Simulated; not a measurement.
**Molecular dynamics, with input and output: C2H8N2O2 (part 1 of 5)**

System: C2H8N2O2.
Method: RKS B3LYP-D4/STO-3G.

It belongs to a series of runs on one base structure; here: dynamics from the start. Figures and captions count atoms from 1; the log counts them from 0 in places.

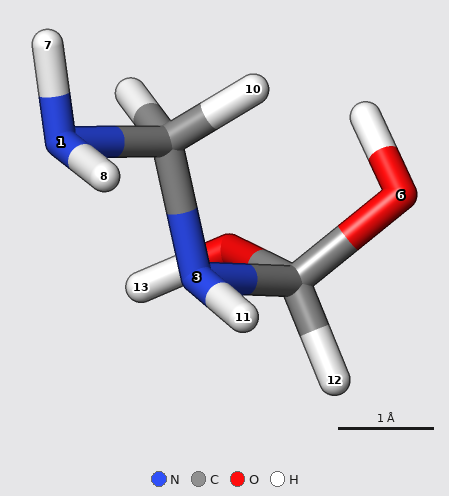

**Figure 1.** The structure as given in the input (stick view, seen at a tilt; atoms are numbered from 1 in the order of the input). Bond lengths as drawn: C–H 1.11 to 1.13 Å, C–N 1.52 to 1.54 Å, C–O 1.46 Å, H–N 1.06 Å and H–O 1.03 Å.

### Input
```yaml
crystal:
  periodic: [false, false, false]
  atoms:
    - { symbol: "N", position_ang: [-0.415776, -1.432008, -1.79756] }
    - { symbol: C, position_ang: [-0.360376, -0.783811, -0.423872] }
    - { symbol: "N", position_ang: [0.546341, 0.431345, -0.50359] }
    - { symbol: C, position_ang: [0.531019, 1.196, 0.828495] }
    - { symbol: O, position_ang: [-0.721566, 1.940573, 0.899412] }
    - { symbol: O, position_ang: [0.605768, 0.398225, 2.046629] }
    - { symbol: H, position_ang: [-1.037361, -2.282806, -1.654491] }
    - { symbol: H, position_ang: [0.54055, -1.881154, -1.919494] }
    - { symbol: H, position_ang: [-1.380031, -0.424656, -0.175041] }
    - { symbol: H, position_ang: [-0.037633, -1.489039, 0.384965] }
    - { symbol: H, position_ang: [1.531986, 0.049157, -0.601054] }
    - { symbol: H, position_ang: [1.450897, 1.843417, 0.807807] }
    - { symbol: H, position_ang: [-0.872375, 2.161066, -0.091187] }
    - { symbol: H, position_ang: [-0.394643, 0.244492, 2.22758] }
basis:
  gaussian: { orbitals: STO-3G }
hamiltonian:
  xc: b3lyp
  dispersion: d4
md:
  timestep: 0.5
  n_steps: 568
  ensemble: nvt_langevin
  temperature: 200.0
  initial_velocities: maxwell_boltzmann
  seed: 839120
  friction: 0.005
scf:
  lower_state_search: "off"
```

Run on 1 thread of Arm Neoverse V2, 24 GiB of memory available, shared host.

Launched with:
```bash
dft run input.yaml --threads 1 --pin off --max-ram 2048MiB --backend cpu --events-out ev --progress --plain --runs-dir out
```

### What the program printed
```
Engine: dft, aarch64-unknown-linux-gnu
Functional definition: B3LYP
  parameter a0 = 0.2
  parameter ax = 0.72
  parameter ac = 0.81
  exchange = (1 - a0 - ax)*slater_x + ax*b88_x + a0*exact_x
  correlation = (1 - ac)*vwn_rpa_c + ac*lyp_c
these checks for a lower state are left out or cut short: stability, starts, cluster_reference, orbital_swaps, neighbouring_geometries, increment
597 factors; integrals over basis functions are off by at most 1.6e-5 eV
mean field evaluation 1: about -9151.2835 eV, gradient 3.2e1 eV
mean field evaluation 2: about -9150.5621 eV, gradient 3.7e1 eV
mean field evaluation 4: about -9154.2645 eV, gradient 9.7e-1 eV
mean field evaluation 8: about -9154.2196 eV, gradient 2.3e-2 eV
mean field evaluation 16: about -9154.2196 eV, gradient 3.0e-6 eV
mean field -9154.21958697 eV, -336.4113648683 hartree, gradient 3.0e-6 eV, S^2 0.000000; 0 other end points of the search recorded, 0 dependent functions left out
the calculation of the forces begins
reference -9154.21978988 eV, -336.4113723249 hartree; 25, 25 occupied and 13, 13 virtual orbitals, 597 factors
md step     0: t =     0.00 fs  T =   185.7 K  F+E_penalty+E_count = -9154.60634506 eV  E_kin = 0.336076 eV  (14 SCF iters)
these checks for a lower state are left out or cut short: stability, starts, cluster_reference, orbital_swaps, neighbouring_geometries, increment
597 factors; integrals over basis functions are off by at most 1.5e-5 eV
mean field -9154.20898619 eV, -336.4109752968 hartree, gradient 3.5e-6 eV, S^2 0.000000; 0 other end points of the search recorded, 0 dependent functions left out
the calculation of the forces begins
reference -9154.20918941 eV, -336.4109827650 hartree; 25, 25 occupied and 13, 13 virtual orbitals, 597 factors
md step     1: t =     0.50 fs  T =   175.9 K  F+E_penalty+E_count = -9154.59594174 eV  E_kin = 0.318255 eV  (19 SCF iters)
[... from here on the SCF iterations and repeated set-up lines of each step are left out, up to the last step ...]
md step     2: t =     1.00 fs  T =   161.9 K  F+E_penalty+E_count = -9154.56990807 eV  E_kin = 0.292925 eV  (19 SCF iters)
md step     3: t =     1.50 fs  T =   141.9 K  F+E_penalty+E_count = -9154.53950886 eV  E_kin = 0.256809 eV  (19 SCF iters)
md step     4: t =     2.00 fs  T =   136.8 K  F+E_penalty+E_count = -9154.51636998 eV  E_kin = 0.247578 eV  (18 SCF iters)
md step     5: t =     2.50 fs  T =   129.0 K  F+E_penalty+E_count = -9154.50746746 eV  E_kin = 0.233479 eV  (18 SCF iters)
md step     6: t =     3.00 fs  T =   128.0 K  F+E_penalty+E_count = -9154.51122632 eV  E_kin = 0.231563 eV  (18 SCF iters)
md step     7: t =     3.50 fs  T =   127.3 K  F+E_penalty+E_count = -9154.52081316 eV  E_kin = 0.230422 eV  (18 SCF iters)
md step     8: t =     4.00 fs  T =   127.8 K  F+E_penalty+E_count = -9154.52795562 eV  E_kin = 0.231262 eV  (18 SCF iters)
md step     9: t =     4.50 fs  T =   123.1 K  F+E_penalty+E_count = -9154.52550776 eV  E_kin = 0.222715 eV  (18 SCF iters)
md step    10: t =     5.00 fs  T =   113.8 K  F+E_penalty+E_count = -9154.51183123 eV  E_kin = 0.205889 eV  (18 SCF iters)
md step    11: t =     5.50 fs  T =   108.0 K  F+E_penalty+E_count = -9154.49027543 eV  E_kin = 0.195478 eV  (18 SCF iters)
md step    12: t =     6.00 fs  T =    97.2 K  F+E_penalty+E_count = -9154.46768746 eV  E_kin = 0.175812 eV  (18 SCF iters)
md step    13: t =     6.50 fs  T =    87.8 K  F+E_penalty+E_count = -9154.45159808 eV  E_kin = 0.158895 eV  (19 SCF iters)
md step    14: t =     7.00 fs  T =    88.2 K  F+E_penalty+E_count = -9154.44704187 eV  E_kin = 0.159582 eV  (19 SCF iters)
md step    15: t =     7.50 fs  T =    96.7 K  F+E_penalty+E_count = -9154.45428515 eV  E_kin = 0.174978 eV  (19 SCF iters)
md step    16: t =     8.00 fs  T =   102.6 K  F+E_penalty+E_count = -9154.46960720 eV  E_kin = 0.185673 eV  (19 SCF iters)
md step    17: t =     8.50 fs  T =   112.3 K  F+E_penalty+E_count = -9154.48795937 eV  E_kin = 0.203195 eV  (19 SCF iters)
md step    18: t =     9.00 fs  T =   122.4 K  F+E_penalty+E_count = -9154.50290586 eV  E_kin = 0.221538 eV  (19 SCF iters)
md step    19: t =     9.50 fs  T =   127.1 K  F+E_penalty+E_count = -9154.50966866 eV  E_kin = 0.229928 eV  (18 SCF iters)
md step    20: t =    10.00 fs  T =   130.2 K  F+E_penalty+E_count = -9154.50709048 eV  E_kin = 0.235647 eV  (18 SCF iters)
md step    21: t =    10.50 fs  T =   124.1 K  F+E_penalty+E_count = -9154.49800652 eV  E_kin = 0.224632 eV  (18 SCF iters)
md step    22: t =    11.00 fs  T =   117.7 K  F+E_penalty+E_count = -9154.48824986 eV  E_kin = 0.213013 eV  (18 SCF iters)
md step    23: t =    11.50 fs  T =   121.4 K  F+E_penalty+E_count = -9154.48167431 eV  E_kin = 0.219722 eV  (18 SCF iters)
md step    24: t =    12.00 fs  T =   120.2 K  F+E_penalty+E_count = -9154.48131454 eV  E_kin = 0.217506 eV  (18 SCF iters)
md step    25: t =    12.50 fs  T =   124.5 K  F+E_penalty+E_count = -9154.48894370 eV  E_kin = 0.225217 eV  (18 SCF iters)
md step    26: t =    13.00 fs  T =   139.9 K  F+E_penalty+E_count = -9154.50151359 eV  E_kin = 0.253198 eV  (18 SCF iters)
md step    27: t =    13.50 fs  T =   143.1 K  F+E_penalty+E_count = -9154.51266848 eV  E_kin = 0.259027 eV  (18 SCF iters)
md step    28: t =    14.00 fs  T =   144.2 K  F+E_penalty+E_count = -9154.51700468 eV  E_kin = 0.260968 eV  (18 SCF iters)
md step    29: t =    14.50 fs  T =   143.4 K  F+E_penalty+E_count = -9154.51278829 eV  E_kin = 0.259558 eV  (18 SCF iters)
md step    30: t =    15.00 fs  T =   135.9 K  F+E_penalty+E_count = -9154.50108950 eV  E_kin = 0.245878 eV  (19 SCF iters)
md step    31: t =    15.50 fs  T =   133.1 K  F+E_penalty+E_count = -9154.48569220 eV  E_kin = 0.240854 eV  (19 SCF iters)
md step    32: t =    16.00 fs  T =   126.3 K  F+E_penalty+E_count = -9154.47106672 eV  E_kin = 0.228629 eV  (19 SCF iters)
md step    33: t =    16.50 fs  T =   128.7 K  F+E_penalty+E_count = -9154.46199857 eV  E_kin = 0.232863 eV  (19 SCF iters)
md step    34: t =    17.00 fs  T =   131.3 K  F+E_penalty+E_count = -9154.46003389 eV  E_kin = 0.237619 eV  (19 SCF iters)
md step    35: t =    17.50 fs  T =   135.2 K  F+E_penalty+E_count = -9154.46538863 eV  E_kin = 0.244674 eV  (19 SCF iters)
md step    36: t =    18.00 fs  T =   145.6 K  F+E_penalty+E_count = -9154.47462182 eV  E_kin = 0.263535 eV  (19 SCF iters)
md step    37: t =    18.50 fs  T =   145.9 K  F+E_penalty+E_count = -9154.48236474 eV  E_kin = 0.264021 eV  (19 SCF iters)
md step    38: t =    19.00 fs  T =   142.8 K  F+E_penalty+E_count = -9154.48594033 eV  E_kin = 0.258432 eV  (19 SCF iters)
md step    39: t =    19.50 fs  T =   140.9 K  F+E_penalty+E_count = -9154.48351457 eV  E_kin = 0.254929 eV  (19 SCF iters)
md step    40: t =    20.00 fs  T =   141.7 K  F+E_penalty+E_count = -9154.47433604 eV  E_kin = 0.256482 eV  (19 SCF iters)
md step    41: t =    20.50 fs  T =   135.8 K  F+E_penalty+E_count = -9154.46009768 eV  E_kin = 0.245684 eV  (19 SCF iters)
md step    42: t =    21.00 fs  T =   125.5 K  F+E_penalty+E_count = -9154.44613214 eV  E_kin = 0.227152 eV  (19 SCF iters)
md step    43: t =    21.50 fs  T =   120.6 K  F+E_penalty+E_count = -9154.43849108 eV  E_kin = 0.218227 eV  (19 SCF iters)
md step    44: t =    22.00 fs  T =   115.4 K  F+E_penalty+E_count = -9154.43793650 eV  E_kin = 0.208875 eV  (19 SCF iters)
md step    45: t =    22.50 fs  T =   119.9 K  F+E_penalty+E_count = -9154.44188450 eV  E_kin = 0.217007 eV  (19 SCF iters)
md step    46: t =    23.00 fs  T =   120.7 K  F+E_penalty+E_count = -9154.44721894 eV  E_kin = 0.218343 eV  (19 SCF iters)
md step    47: t =    23.50 fs  T =   124.5 K  F+E_penalty+E_count = -9154.45037819 eV  E_kin = 0.225317 eV  (19 SCF iters)
md step    48: t =    24.00 fs  T =   127.5 K  F+E_penalty+E_count = -9154.44935225 eV  E_kin = 0.230769 eV  (19 SCF iters)
md step    49: t =    24.50 fs  T =   120.0 K  F+E_penalty+E_count = -9154.44414706 eV  E_kin = 0.217084 eV  (19 SCF iters)
md step    50: t =    25.00 fs  T =   113.0 K  F+E_penalty+E_count = -9154.43685430 eV  E_kin = 0.204560 eV  (19 SCF iters)
md step    51: t =    25.50 fs  T =   105.9 K  F+E_penalty+E_count = -9154.42948526 eV  E_kin = 0.191625 eV  (19 SCF iters)
md step    52: t =    26.00 fs  T =   106.6 K  F+E_penalty+E_count = -9154.42318013 eV  E_kin = 0.192952 eV  (19 SCF iters)
md step    53: t =    26.50 fs  T =   105.5 K  F+E_penalty+E_count = -9154.41851787 eV  E_kin = 0.190854 eV  (19 SCF iters)
md step    54: t =    27.00 fs  T =   104.6 K  F+E_penalty+E_count = -9154.41734150 eV  E_kin = 0.189212 eV  (19 SCF iters)
md step    55: t =    27.50 fs  T =   105.9 K  F+E_penalty+E_count = -9154.42079543 eV  E_kin = 0.191671 eV  (19 SCF iters)
md step    56: t =    28.00 fs  T =   116.2 K  F+E_penalty+E_count = -9154.42708327 eV  E_kin = 0.210231 eV  (19 SCF iters)
md step    57: t =    28.50 fs  T =   125.4 K  F+E_penalty+E_count = -9154.43331391 eV  E_kin = 0.226912 eV  (19 SCF iters)
md step    58: t =    29.00 fs  T =   125.7 K  F+E_penalty+E_count = -9154.43731887 eV  E_kin = 0.227418 eV  (19 SCF iters)
md step    59: t =    29.50 fs  T =   122.9 K  F+E_penalty+E_count = -9154.43857097 eV  E_kin = 0.222339 eV  (19 SCF iters)
md step    60: t =    30.00 fs  T =   129.0 K  F+E_penalty+E_count = -9154.43813143 eV  E_kin = 0.233534 eV  (19 SCF iters)
md step    61: t =    30.50 fs  T =   127.1 K  F+E_penalty+E_count = -9154.43801050 eV  E_kin = 0.230044 eV  (19 SCF iters)
md step    62: t =    31.00 fs  T =   126.7 K  F+E_penalty+E_count = -9154.44057971 eV  E_kin = 0.229362 eV  (19 SCF iters)
md step    63: t =    31.50 fs  T =   131.8 K  F+E_penalty+E_count = -9154.44688129 eV  E_kin = 0.238426 eV  (19 SCF iters)
md step    64: t =    32.00 fs  T =   139.7 K  F+E_penalty+E_count = -9154.45405427 eV  E_kin = 0.252785 eV  (19 SCF iters)
md step    65: t =    32.50 fs  T =   143.8 K  F+E_penalty+E_count = -9154.45859041 eV  E_kin = 0.260184 eV  (19 SCF iters)
md step    66: t =    33.00 fs  T =   142.5 K  F+E_penalty+E_count = -9154.45822507 eV  E_kin = 0.257924 eV  (19 SCF iters)
md step    67: t =    33.50 fs  T =   143.7 K  F+E_penalty+E_count = -9154.45319666 eV  E_kin = 0.260055 eV  (19 SCF iters)
md step    68: t =    34.00 fs  T =   141.3 K  F+E_penalty+E_count = -9154.44641625 eV  E_kin = 0.255746 eV  (19 SCF iters)
md step    69: t =    34.50 fs  T =   138.3 K  F+E_penalty+E_count = -9154.44181692 eV  E_kin = 0.250357 eV  (19 SCF iters)
md step    70: t =    35.00 fs  T =   135.2 K  F+E_penalty+E_count = -9154.44070691 eV  E_kin = 0.244656 eV  (19 SCF iters)
md step    71: t =    35.50 fs  T =   138.4 K  F+E_penalty+E_count = -9154.44223763 eV  E_kin = 0.250534 eV  (19 SCF iters)
md step    72: t =    36.00 fs  T =   143.2 K  F+E_penalty+E_count = -9154.44513690 eV  E_kin = 0.259094 eV  (19 SCF iters)
md step    73: t =    36.50 fs  T =   144.7 K  F+E_penalty+E_count = -9154.44743695 eV  E_kin = 0.261866 eV  (19 SCF iters)
md step    74: t =    37.00 fs  T =   145.5 K  F+E_penalty+E_count = -9154.44722581 eV  E_kin = 0.263307 eV  (19 SCF iters)
md step    75: t =    37.50 fs  T =   144.2 K  F+E_penalty+E_count = -9154.44253669 eV  E_kin = 0.260998 eV  (19 SCF iters)
md step    76: t =    38.00 fs  T =   144.5 K  F+E_penalty+E_count = -9154.43262484 eV  E_kin = 0.261451 eV  (19 SCF iters)
md step    77: t =    38.50 fs  T =   133.0 K  F+E_penalty+E_count = -9154.42002058 eV  E_kin = 0.240762 eV  (19 SCF iters)
md step    78: t =    39.00 fs  T =   127.6 K  F+E_penalty+E_count = -9154.40868549 eV  E_kin = 0.230959 eV  (19 SCF iters)
md step    79: t =    39.50 fs  T =   119.5 K  F+E_penalty+E_count = -9154.40173903 eV  E_kin = 0.216274 eV  (19 SCF iters)
md step    80: t =    40.00 fs  T =   120.2 K  F+E_penalty+E_count = -9154.40181595 eV  E_kin = 0.217540 eV  (19 SCF iters)
md step    81: t =    40.50 fs  T =   120.3 K  F+E_penalty+E_count = -9154.40815394 eV  E_kin = 0.217665 eV  (19 SCF iters)
md step    82: t =    41.00 fs  T =   124.5 K  F+E_penalty+E_count = -9154.41629451 eV  E_kin = 0.225224 eV  (19 SCF iters)
md step    83: t =    41.50 fs  T =   124.5 K  F+E_penalty+E_count = -9154.42137530 eV  E_kin = 0.225254 eV  (19 SCF iters)
md step    84: t =    42.00 fs  T =   124.6 K  F+E_penalty+E_count = -9154.42306290 eV  E_kin = 0.225530 eV  (19 SCF iters)
md step    85: t =    42.50 fs  T =   119.7 K  F+E_penalty+E_count = -9154.42178332 eV  E_kin = 0.216573 eV  (18 SCF iters)
md step    86: t =    43.00 fs  T =   120.1 K  F+E_penalty+E_count = -9154.41812229 eV  E_kin = 0.217424 eV  (18 SCF iters)
md step    87: t =    43.50 fs  T =   115.3 K  F+E_penalty+E_count = -9154.41367476 eV  E_kin = 0.208666 eV  (18 SCF iters)
md step    88: t =    44.00 fs  T =   111.0 K  F+E_penalty+E_count = -9154.41062344 eV  E_kin = 0.200950 eV  (18 SCF iters)
md step    89: t =    44.50 fs  T =   107.1 K  F+E_penalty+E_count = -9154.41019813 eV  E_kin = 0.193849 eV  (18 SCF iters)
md step    90: t =    45.00 fs  T =   111.2 K  F+E_penalty+E_count = -9154.41231115 eV  E_kin = 0.201280 eV  (18 SCF iters)
md step    91: t =    45.50 fs  T =   112.4 K  F+E_penalty+E_count = -9154.41576360 eV  E_kin = 0.203404 eV  (18 SCF iters)
md step    92: t =    46.00 fs  T =   122.8 K  F+E_penalty+E_count = -9154.41960829 eV  E_kin = 0.222311 eV  (18 SCF iters)
md step    93: t =    46.50 fs  T =   125.2 K  F+E_penalty+E_count = -9154.42262194 eV  E_kin = 0.226582 eV  (18 SCF iters)
md step    94: t =    47.00 fs  T =   124.2 K  F+E_penalty+E_count = -9154.42350801 eV  E_kin = 0.224775 eV  (18 SCF iters)
md step    95: t =    47.50 fs  T =   129.0 K  F+E_penalty+E_count = -9154.42212848 eV  E_kin = 0.233492 eV  (18 SCF iters)
md step    96: t =    48.00 fs  T =   131.6 K  F+E_penalty+E_count = -9154.41705465 eV  E_kin = 0.238059 eV  (18 SCF iters)
md step    97: t =    48.50 fs  T =   131.4 K  F+E_penalty+E_count = -9154.40864009 eV  E_kin = 0.237759 eV  (18 SCF iters)
md step    98: t =    49.00 fs  T =   127.3 K  F+E_penalty+E_count = -9154.40055568 eV  E_kin = 0.230421 eV  (18 SCF iters)
md step    99: t =    49.50 fs  T =   128.5 K  F+E_penalty+E_count = -9154.39571380 eV  E_kin = 0.232464 eV  (18 SCF iters)
md step   100: t =    50.00 fs  T =   136.7 K  F+E_penalty+E_count = -9154.39471785 eV  E_kin = 0.247392 eV  (18 SCF iters)
md step   101: t =    50.50 fs  T =   142.0 K  F+E_penalty+E_count = -9154.39655978 eV  E_kin = 0.256941 eV  (18 SCF iters)
md step   102: t =    51.00 fs  T =   145.2 K  F+E_penalty+E_count = -9154.39874099 eV  E_kin = 0.262746 eV  (18 SCF iters)
md step   103: t =    51.50 fs  T =   145.8 K  F+E_penalty+E_count = -9154.39808998 eV  E_kin = 0.263755 eV  (18 SCF iters)
md step   104: t =    52.00 fs  T =   140.1 K  F+E_penalty+E_count = -9154.39376587 eV  E_kin = 0.253599 eV  (18 SCF iters)
md step   105: t =    52.50 fs  T =   136.4 K  F+E_penalty+E_count = -9154.38682527 eV  E_kin = 0.246847 eV  (18 SCF iters)
md step   106: t =    53.00 fs  T =   133.1 K  F+E_penalty+E_count = -9154.37790482 eV  E_kin = 0.240875 eV  (18 SCF iters)
md step   107: t =    53.50 fs  T =   128.9 K  F+E_penalty+E_count = -9154.36817253 eV  E_kin = 0.233275 eV  (18 SCF iters)
md step   108: t =    54.00 fs  T =   122.8 K  F+E_penalty+E_count = -9154.35945979 eV  E_kin = 0.222286 eV  (18 SCF iters)
md step   109: t =    54.50 fs  T =   119.3 K  F+E_penalty+E_count = -9154.35446134 eV  E_kin = 0.215972 eV  (18 SCF iters)
md step   110: t =    55.00 fs  T =   122.1 K  F+E_penalty+E_count = -9154.35703979 eV  E_kin = 0.221007 eV  (18 SCF iters)
md step   111: t =    55.50 fs  T =   129.3 K  F+E_penalty+E_count = -9154.36747029 eV  E_kin = 0.234072 eV  (18 SCF iters)
md step   112: t =    56.00 fs  T =   135.8 K  F+E_penalty+E_count = -9154.38169744 eV  E_kin = 0.245739 eV  (18 SCF iters)
md step   113: t =    56.50 fs  T =   144.3 K  F+E_penalty+E_count = -9154.39617586 eV  E_kin = 0.261158 eV  (18 SCF iters)
md step   114: t =    57.00 fs  T =   157.6 K  F+E_penalty+E_count = -9154.40748734 eV  E_kin = 0.285255 eV  (18 SCF iters)
md step   115: t =    57.50 fs  T =   162.0 K  F+E_penalty+E_count = -9154.41048396 eV  E_kin = 0.293141 eV  (18 SCF iters)
md step   116: t =    58.00 fs  T =   158.6 K  F+E_penalty+E_count = -9154.40460868 eV  E_kin = 0.287065 eV  (18 SCF iters)
md step   117: t =    58.50 fs  T =   154.4 K  F+E_penalty+E_count = -9154.39631864 eV  E_kin = 0.279401 eV  (18 SCF iters)
md step   118: t =    59.00 fs  T =   153.3 K  F+E_penalty+E_count = -9154.39167911 eV  E_kin = 0.277463 eV  (19 SCF iters)
md step   119: t =    59.50 fs  T =   156.9 K  F+E_penalty+E_count = -9154.39515707 eV  E_kin = 0.283895 eV  (19 SCF iters)
md step   120: t =    60.00 fs  T =   166.3 K  F+E_penalty+E_count = -9154.40730383 eV  E_kin = 0.301000 eV  (19 SCF iters)
md step   121: t =    60.50 fs  T =   176.2 K  F+E_penalty+E_count = -9154.42308501 eV  E_kin = 0.318824 eV  (19 SCF iters)
md step   122: t =    61.00 fs  T =   183.2 K  F+E_penalty+E_count = -9154.43571962 eV  E_kin = 0.331514 eV  (19 SCF iters)
md step   123: t =    61.50 fs  T =   194.5 K  F+E_penalty+E_count = -9154.43956117 eV  E_kin = 0.352050 eV  (19 SCF iters)
md step   124: t =    62.00 fs  T =   183.8 K  F+E_penalty+E_count = -9154.43299379 eV  E_kin = 0.332523 eV  (19 SCF iters)
md step   125: t =    62.50 fs  T =   172.4 K  F+E_penalty+E_count = -9154.41893008 eV  E_kin = 0.311981 eV  (19 SCF iters)
md step   126: t =    63.00 fs  T =   165.3 K  F+E_penalty+E_count = -9154.40150348 eV  E_kin = 0.299101 eV  (19 SCF iters)
md step   127: t =    63.50 fs  T =   153.2 K  F+E_penalty+E_count = -9154.38673565 eV  E_kin = 0.277179 eV  (19 SCF iters)
md step   128: t =    64.00 fs  T =   140.2 K  F+E_penalty+E_count = -9154.37854620 eV  E_kin = 0.253716 eV  (19 SCF iters)
md step   129: t =    64.50 fs  T =   137.9 K  F+E_penalty+E_count = -9154.37746453 eV  E_kin = 0.249608 eV  (19 SCF iters)
md step   130: t =    65.00 fs  T =   138.6 K  F+E_penalty+E_count = -9154.38298377 eV  E_kin = 0.250741 eV  (19 SCF iters)
md step   131: t =    65.50 fs  T =   134.5 K  F+E_penalty+E_count = -9154.39197040 eV  E_kin = 0.243480 eV  (19 SCF iters)
md step   132: t =    66.00 fs  T =   133.4 K  F+E_penalty+E_count = -9154.39962170 eV  E_kin = 0.241353 eV  (19 SCF iters)
md step   133: t =    66.50 fs  T =   137.7 K  F+E_penalty+E_count = -9154.40312506 eV  E_kin = 0.249249 eV  (19 SCF iters)
md step   134: t =    67.00 fs  T =   138.7 K  F+E_penalty+E_count = -9154.40140954 eV  E_kin = 0.250909 eV  (19 SCF iters)
md step   135: t =    67.50 fs  T =   135.9 K  F+E_penalty+E_count = -9154.39496354 eV  E_kin = 0.245849 eV  (19 SCF iters)
md step   136: t =    68.00 fs  T =   129.5 K  F+E_penalty+E_count = -9154.38651768 eV  E_kin = 0.234318 eV  (19 SCF iters)
md step   137: t =    68.50 fs  T =   129.6 K  F+E_penalty+E_count = -9154.38110153 eV  E_kin = 0.234451 eV  (19 SCF iters)
md step   138: t =    69.00 fs  T =   133.9 K  F+E_penalty+E_count = -9154.38322186 eV  E_kin = 0.242386 eV  (19 SCF iters)
md step   139: t =    69.50 fs  T =   137.5 K  F+E_penalty+E_count = -9154.39173819 eV  E_kin = 0.248887 eV  (19 SCF iters)
md step   140: t =    70.00 fs  T =   140.3 K  F+E_penalty+E_count = -9154.40375786 eV  E_kin = 0.253821 eV  (19 SCF iters)
md step   141: t =    70.50 fs  T =   141.3 K  F+E_penalty+E_count = -9154.41768210 eV  E_kin = 0.255681 eV  (19 SCF iters)
md step   142: t =    71.00 fs  T =   146.7 K  F+E_penalty+E_count = -9154.42944781 eV  E_kin = 0.265490 eV  (19 SCF iters)
md step   143: t =    71.50 fs  T =   149.0 K  F+E_penalty+E_count = -9154.43354118 eV  E_kin = 0.269704 eV  (19 SCF iters)
md step   144: t =    72.00 fs  T =   149.5 K  F+E_penalty+E_count = -9154.42944390 eV  E_kin = 0.270624 eV  (19 SCF iters)
md step   145: t =    72.50 fs  T =   140.4 K  F+E_penalty+E_count = -9154.42021261 eV  E_kin = 0.254077 eV  (19 SCF iters)
md step   146: t =    73.00 fs  T =   140.0 K  F+E_penalty+E_count = -9154.41007431 eV  E_kin = 0.253419 eV  (19 SCF iters)
```

Timing: the B3LYP-D4/STO-3G dynamics run behind this (14 atoms in its input) needed 18 min (wall time) on one thread of Arm Neoverse V2. The machine was shared, so the time is rough. The program was a development build.
